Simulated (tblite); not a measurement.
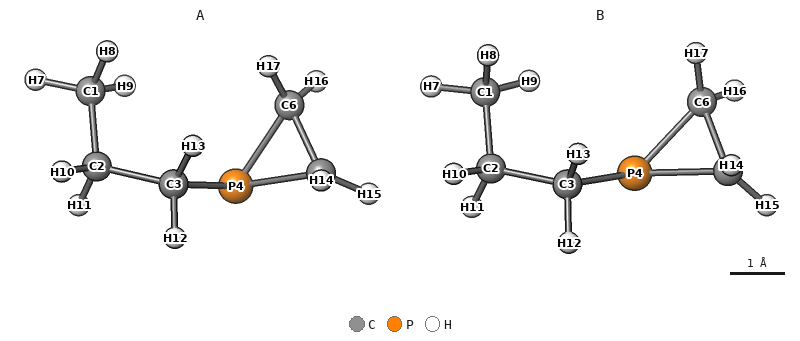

Two geometries of C5H11P, drawn at one scale. One is the start of a relaxation, the other its converged end. The picture is a ball-and-stick view, seen at a tilt.

These are results of GFN2-xTB geometry optimisation, gas phase in tblite 0.8.0, not measurements. 

Which one is relaxed?

Structure A is the relaxed one. Over 80 geometry steps the energy falls by 0.725 eV. An H atom moves most after the best rigid fit: 0.60 Å. By element the largest moves are H 0.60 Å, P 0.29 Å, C 0.27 Å. Among the contacts that change: C–P 1.885 → 1.842 Å, C–H 1.124 → 1.082 Å, C–H 1.135 → 1.093 Å, C–P 1.845 → 1.874 Å. Bond angles that change, for instance: C–P–C 121.7° → 100.1°, C–P–C 110.6° → 98.6°, H–C–H 120.4° → 113.3°.
